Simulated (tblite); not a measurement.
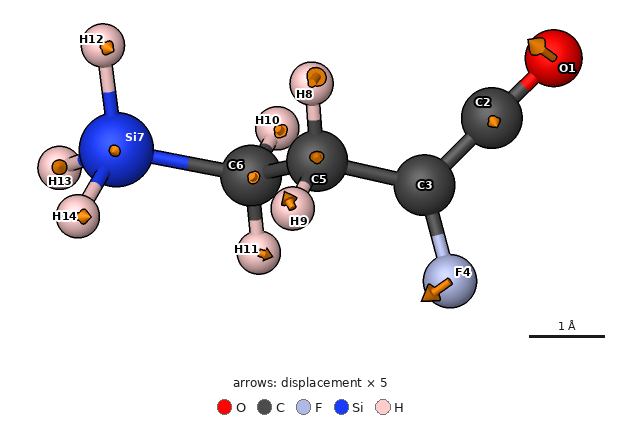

This is a relaxation of C$_{4}$H$_{7}$FOSi. The starting structure is drawn; orange arrows show the displacements, magnified 5 times. The two geometries are superimposed by the best rigid fit.

The picture is a ball-and-stick view, seen at a tilt.

These are results of GFN2-xTB geometry optimisation, gas phase (tblite), not measurements. 

> Describe the change and its energy.

The atom that moves furthest after the best rigid fit is O1 (0.13 Å). Largest moves by element: O 0.13 Å, H 0.11 Å, F 0.10 Å, C 0.04 Å, Si 0.03 Å. Among the contacts that change: C6–Si7 1.866 → 1.906 Å, C3–F4 1.336 → 1.366 Å, Si7–H13 1.486 → 1.462 Å, C5–H8 1.104 → 1.090 Å. Among the angles between lasting bonds that change: O1–C2–C3 179.2° → 173.5°, C5–C6–Si7 114.8° → 112.2°, H8–C5–H9 106.4° → 108.5°. After 53 geometry steps the energy has fallen by 8.08 kJ/mol.

Timing: the GFN2-xTB geometry optimisation behind this (14 atoms in its input) took 0.3 s of wall time on one thread of Arm Neoverse V1, with a peak memory of 0.18 GiB. The host was shared with other jobs.
